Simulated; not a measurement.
# Geometry relaxation of GeH2F2

System: GeH2F2.
Method: RKS r2SCAN/def2-SVPD.

The input holds or restrains some coordinates. It belongs to a series of runs on one base structure; here: pulled along the bonds that form and break, towards end A. Figures and captions count atoms from 1; the log counts them from 0 in places.

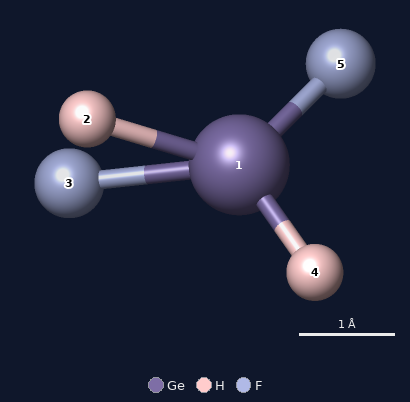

The structure as given in the input (ball-and-stick view, seen at a tilt; atoms are numbered from 1 in the order of the input). Sticks mark near contacts.

## Input
```yaml
crystal:
  periodic: [false, false, false]
  atoms:
    - { symbol: Ge, position_ang: [0.0, 0.0, 0.0] }
    - { symbol: H, position_ang: [0.9646, 0.0, 1.4601] }
    - { symbol: F, position_ang: [1.8114, 0.0, 0.5034] }
    - { symbol: H, position_ang: [-0.73, 1.2648, -0.5162] }
    - { symbol: F, position_ang: [-0.7913, -1.3709, -0.5594] }
basis:
  gaussian: { orbitals: def2-SVPD }
hamiltonian:
  xc: r2scan
relax:
  f_tol: 0.15
  max_steps: 25
  restrain:
    - { distance: [1, 2], at: 2.12, k: 30.0 }
    - { distance: [0, 1], at: 1.55, k: 30.0 }
    - { distance: [0, 2], at: 1.68, k: 30.0 }
output:
  orbitals: {}
```

Run as:
```bash
dft run input.yaml --threads 2 --pin off --max-ram 3072MiB --backend cpu --events-out ev --progress --plain --runs-dir out
```

## Log
```
The last accepted step is kept in [file] (removed where the run ends without a failure and the disk answers)
Engine: dft, aarch64-unknown-linux-gnu
Functional definition: r2SCAN
  parameter k0 = 0.174
  parameter k1 = 0.065
  parameter a1 = 4.9479
  exchange = r2scan_x(k0 = k0, k1 = k1, a1 = a1)
  correlation = r2scan_c
907 factors; their error is unknown
mean field evaluation 1: about -61965.2261 eV, gradient 5.0e1 eV
mean field evaluation 2: about -61941.7042 eV, gradient 1.3e2 eV
mean field evaluation 4: about -61968.8658 eV, gradient 1.0e1 eV
mean field evaluation 8: about -61969.0649 eV, gradient 1.1e-1 eV
mean field evaluation 16: about -61969.0332 eV, gradient 6.6e-5 eV
mean field -61969.03320006 eV, -2277.3199659827 hartree, gradient 1.3e-5 eV, S^2 0.000000; 0 other end points of the search recorded, 0 dependent functions left out
the calculation of the forces begins
reference -61969.03321264 eV, -2277.3199664451 hartree; 26, 26 occupied and 74, 74 virtual orbitals, 907 factors
relax step   1: F+E_penalty+E_count = -61969.03320006 eV  Δ(F+E_penalty+E_count) = +0.000e0 eV  max|allowed force component| = 5.335e0 eV/Å  E_restraint = 11.84376616 eV  max|allowed force component, restraints' pulls added| = 2.308e1 eV/Å  Δτ_max = 0.0000 Å  (28 SCF iters, accepted)
  distance H 1 - F 2 = 1.2776 Å
  distance Ge 0 - H 1 = 1.7500 Å
  distance Ge 0 - F 2 = 1.8800 Å
these checks for a lower state are left out or cut short: starts, cluster_reference, orbital_swaps, neighbouring_geometries, increment
907 factors; their error is unknown
mean field -61970.77348182 eV, -2277.3839201579 hartree, gradient 9.4e-6 eV, S^2 0.000000; 0 other end points of the search recorded, 0 dependent functions left out
the calculation of the forces begins
reference -61970.77349434 eV, -2277.3839206181 hartree; 26, 26 occupied and 74, 74 virtual orbitals, 907 factors
relax step   2: F+E_penalty+E_count = -61970.77348182 eV  Δ(F+E_penalty+E_count) = -1.740e0 eV  max|allowed force component| = 2.745e0 eV/Å  E_restraint = 4.16322673 eV  max|allowed force component, restraints' pulls added| = 1.422e1 eV/Å  Δτ_max = 0.1949 Å  (36 SCF iters, accepted)
  distance H 1 - F 2 = 1.6345 Å
  distance Ge 0 - H 1 = 1.6221 Å
  distance Ge 0 - F 2 = 1.8713 Å
these checks for a lower state are left out or cut short: starts, cluster_reference, orbital_swaps, neighbouring_geometries, increment
907 factors; their error is unknown
mean field evaluation 32: about -61971.8210 eV, gradient 1.8e-4 eV
mean field -61971.82102009 eV, -2277.4224164792 hartree, gradient 1.0e-5 eV, S^2 0.000000; 0 other end points of the search recorded, 0 dependent functions left out
the calculation of the forces begins
reference -61971.82103284 eV, -2277.4224169478 hartree; 26, 26 occupied and 74, 74 virtual orbitals, 907 factors
relax step   3: F+E_penalty+E_count = -61971.82102009 eV  Δ(F+E_penalty+E_count) = -1.048e0 eV  max|allowed force component| = 1.959e0 eV/Å  E_restraint = 0.59153703 eV  max|allowed force component, restraints' pulls added| = 5.353e0 eV/Å  Δτ_max = 0.1950 Å  (36 SCF iters, accepted)
  distance H 1 - F 2 = 1.9704 Å
  distance Ge 0 - H 1 = 1.5787 Å
  distance Ge 0 - F 2 = 1.8074 Å
these checks for a lower state are left out or cut short: starts, cluster_reference, orbital_swaps, neighbouring_geometries, increment
907 factors; their error is unknown
mean field -61972.49411750 eV, -2277.4471523529 hartree, gradient 2.4e-5 eV, S^2 0.000000; 0 other end points of the search recorded, 0 dependent functions left out
the calculation of the forces begins
reference -61972.49413054 eV, -2277.4471528320 hartree; 26, 26 occupied and 74, 74 virtual orbitals, 907 factors
relax step   4: F+E_penalty+E_count = -61972.49411750 eV  Δ(F+E_penalty+E_count) = -6.731e-1 eV  max|allowed force component| = 1.355e0 eV/Å  E_restraint = 0.06607573 eV  max|allowed force component, restraints' pulls added| = 1.190e0 eV/Å  Δτ_max = 0.1948 Å  (35 SCF iters, accepted)
  distance H 1 - F 2 = 2.1681 Å
  distance Ge 0 - H 1 = 1.5424 Å
  distance Ge 0 - F 2 = 1.7251 Å
these checks for a lower state are left out or cut short: starts, cluster_reference, orbital_swaps, neighbouring_geometries, increment
907 factors; their error is unknown
mean field -61972.54262164 eV, -2277.4489348472 hartree, gradient 2.3e-5 eV, S^2 0.000000; 0 other end points of the search recorded, 0 dependent functions left out
the calculation of the forces begins
reference -61972.54263475 eV, -2277.4489353291 hartree; 26, 26 occupied and 74, 74 virtual orbitals, 907 factors
relax step   5: F+E_penalty+E_count = -61972.54262164 eV  Δ(F+E_penalty+E_count) = -4.850e-2 eV  max|allowed force component| = 1.617e0 eV/Å  E_restraint = 0.06497195 eV  max|allowed force component, restraints' pulls added| = 1.440e-1 eV/Å  Δτ_max = 0.0686 Å  (29 SCF iters, accepted)
  distance H 1 - F 2 = 2.1740 Å
  distance Ge 0 - H 1 = 1.5227 Å
  distance Ge 0 - F 2 = 1.7058 Å
907 factors; their error is unknown
mean field evaluation 64: about -61972.5426 eV, gradient 1.2e-4 eV
```

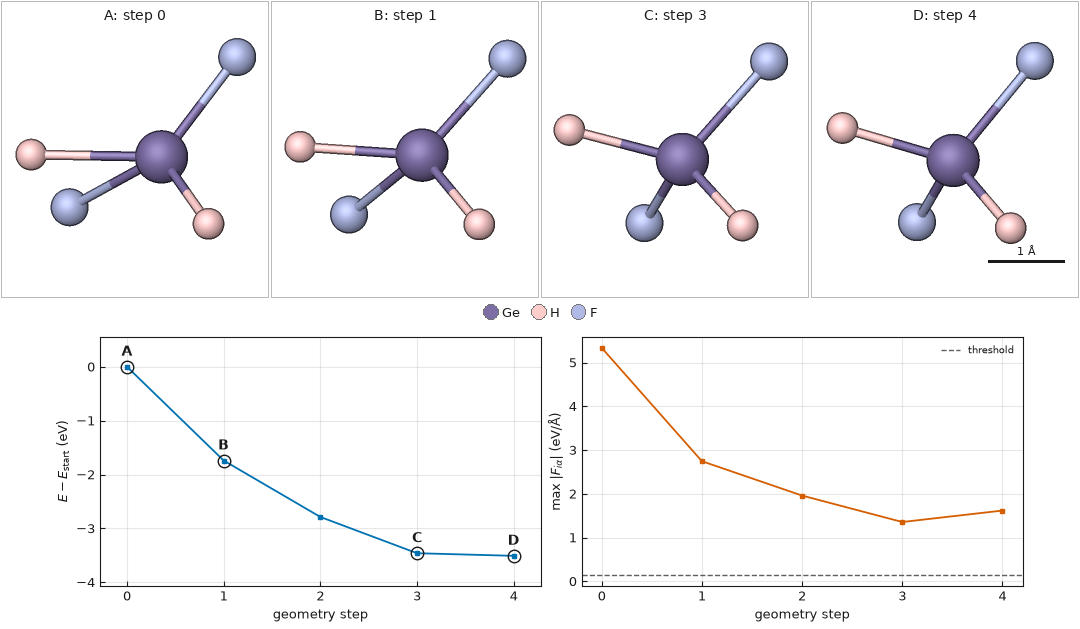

Frames of the restrained relaxation (ball-and-stick view, seen at a tilt) above the curves, on which the letters mark them (the first geometry is step 0 here and step 1 in the log).

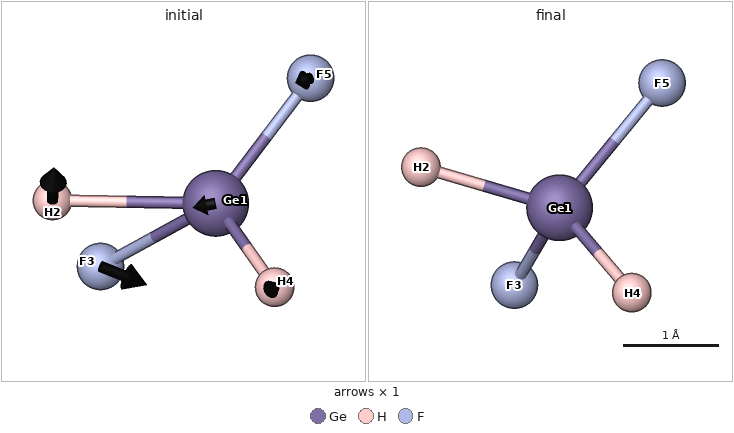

Before (left) and after (right) the restrained relaxation, at one scale (ball-and-stick view, seen at a tilt). The black arrows give the displacements, at true length. The energy falls by 3.509 eV in 4 geometry steps. Largest force component: 5.3 eV/Å at the start, 1.6 eV/Å at the end. The atom that moves furthest after the best rigid fit is F3 (0.55 Å). By element the largest moves are F 0.55 Å, H 0.53 Å, Ge 0.25 Å. Among the contacts that change: Ge1–H2 1.750 → 1.523 Å, Ge1–F3 1.880 → 1.706 Å, Ge1–F5 1.679 → 1.747 Å, Ge1–H4 1.549 → 1.523 Å. Among the angles that change: H2–Ge1–F3 41.0° → 84.5°, F3–Ge1–F5 122.9° → 109.8°, H2–Ge1–F5 122.5° → 113.0°. (Atoms are counted from 1 in the order of the input.)

```
mean field -61972.54262164 eV, -2277.4489348472 hartree, gradient 2.3e-5 eV, S^2 0.000000; 1 other end points of the search recorded, 0 dependent functions left out
the calculation of the forces begins
reference -61972.54263475 eV, -2277.4489353291 hartree; 26, 26 occupied and 74, 74 virtual orbitals, 907 factors
Total energy: -61972.54263475 eV, -2277.4489353291 hartree
Atom 0 at     0.122677     0.068688     0.202898 Å, force    -0.560484    -0.126487     0.940096 eV/Å
Atom 1 at     0.477838    -0.073400     1.676783 Å, force    -1.190264     0.022131     0.454107 eV/Å
Atom 2 at     1.810508     0.015929    -0.038571 Å, force     1.616509    -0.002260    -1.411475 eV/Å
Atom 3 at    -0.541560     1.250805    -0.489893 Å, force     0.013070    -0.003174    -0.008747 eV/Å
Atom 4 at    -0.614763    -1.368122    -0.463317 Å, force     0.121169     0.109790     0.026020 eV/Å
Dipole moment:    -0.289737     0.420179     0.185048 e Å
```

## Trajectory as extended XYZ (Å, eV, eV/Å), 5 frames, from step=1 to step=5
```
5
Properties=species:S:1:pos:R:3:forces:R:3 step=1 energy=-61969.03320
Ge    0.0000    0.0000    0.0000   -0.9738   1.9504   5.3352
H     0.9646    0.0000    1.4601   -2.6788  -0.1770   0.3323
F     1.8114    0.0000    0.5034    3.7846   0.0544  -2.5501
H    -0.7300    1.2648   -0.5162    0.4550   0.0938  -1.3196
F    -0.7913   -1.3709   -0.5594   -0.5869  -1.9216  -1.7978
5
Properties=species:S:1:pos:R:3:forces:R:3 step=2 energy=-61970.77348
Ge    0.0329    0.0017    0.1234    0.9696   1.3979   2.6885
H     0.8077   -0.0040    1.5485   -2.7449  -0.2417   0.3679
F     1.8932    0.0021    0.3266    0.7332  -0.0263  -2.7027
H    -0.7083    1.2548   -0.5358    0.7762  -0.7320  -0.0261
F    -0.7708   -1.3606   -0.5747    0.2660  -0.3979  -0.3276
5
Properties=species:S:1:pos:R:3:forces:R:3 step=3 energy=-61971.82102
Ge    0.1211    0.0180    0.1593    0.4348   0.7246   1.3022
H     0.6411   -0.0113    1.6495   -1.9548  -0.2154  -0.0001
F     1.9284    0.0021    0.1578   -0.1725  -0.0549  -1.9592
H    -0.6860    1.2307   -0.5204    0.9248  -0.7802   0.3262
F    -0.7498   -1.3456   -0.5583    0.7677   0.3258   0.3308
5
Properties=species:S:1:pos:R:3:forces:R:3 step=4 energy=-61972.49412
Ge    0.1283    0.0531    0.2122   -0.2987  -0.1397   0.7946
H     0.5143   -0.0533    1.7017   -1.3069  -0.0738   0.1348
F     1.8385    0.0274   -0.0131    1.0332  -0.0480  -1.3551
H    -0.5632    1.2144   -0.5056    0.1448  -0.0104   0.1127
F    -0.6633   -1.3477   -0.5073    0.4277   0.2717   0.3130
5
Properties=species:S:1:pos:R:3:forces:R:3 step=5 energy=-61972.54262
Ge    0.1227    0.0687    0.2029   -0.5605  -0.1265   0.9401
H     0.4778   -0.0734    1.6768   -1.1903   0.0221   0.4541
F     1.8105    0.0159   -0.0386    1.6165  -0.0023  -1.4115
H    -0.5416    1.2508   -0.4899    0.0131  -0.0032  -0.0087
F    -0.6148   -1.3681   -0.4633    0.1212   0.1098   0.0260
```

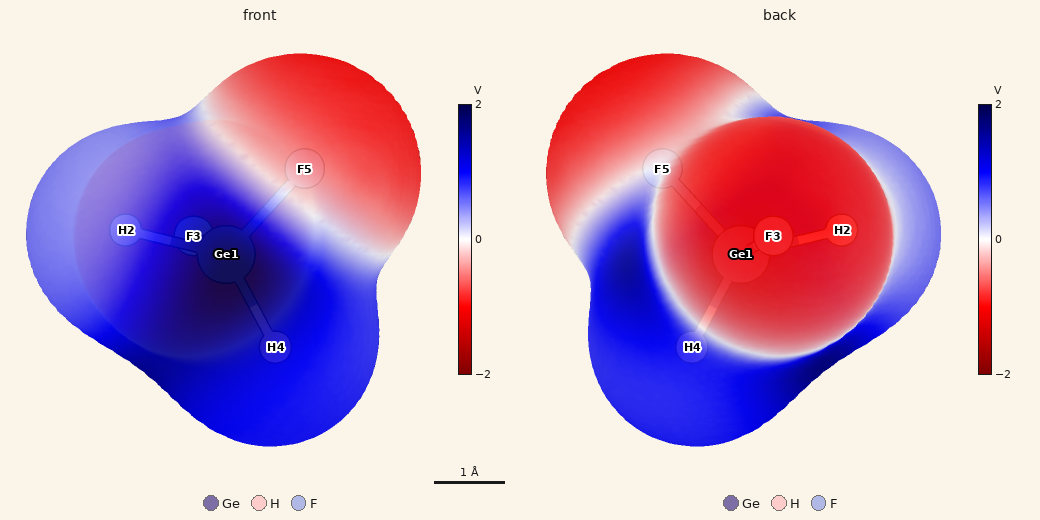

The electrostatic potential painted on the density surface at 0.001 e/bohr³, seen at a tilt and from behind; red is negative and blue positive.

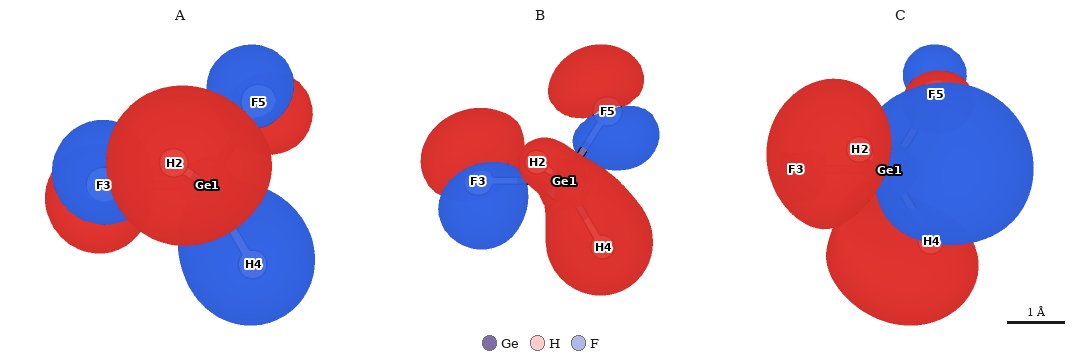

Three frontier orbitals at ±0.08 Å⁻³ᐟ² (red and blue are the two phases). B is the HOMO−1 (−9.96 eV). A is the HOMO (−8.68 eV). By Hirshfeld shares it lies mainly on F3 (30 %), Ge1 (25 %), H2 (25 %), F5 (10 %) and H4 (10 %). C is the LUMO (−1.06 eV). By Hirshfeld shares it lies mainly on Ge1 (60 %), H2 (15 %), H4 (15 %) and F5 (10 %). The HOMO–LUMO gap is 7.62 eV between the orbital energies.

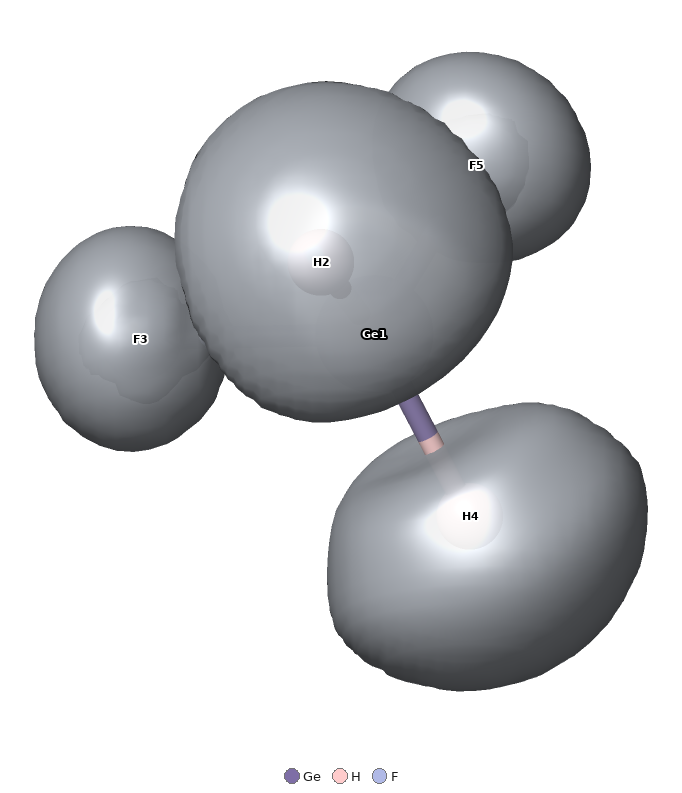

Isosurface of the electron localisation function at 0.75 (grey), seen at a tilt. Core shells and regions of very low density are left out. Values along the shortest contacts: Ge–F (1.71 Å): the ELF peaks at about 0.80 in the valence shell of F, 0.6 Å from its nucleus, and is about 0.20 at the midpoint. Ge–H (1.52 Å): the ELF climbs to about 1 towards the hydrogen, as it does in any bond to H.

## Key numbers

| quantity | value |
| --- | --- |
| outcome | converged under the restraints of the input |
| total energy | −61972.5426 eV |
| mean-field energy | −61972.5426 eV |
| largest force (length of the vector) at the end, held atoms and coordinates included | 2.146 eV/Å |
| hardware | 2 threads of Arm Neoverse V1, 24 GiB of memory available, shared host |
| wall time | 14 s (CPU time 28 s) |
| peak memory | 0.15 GiB |
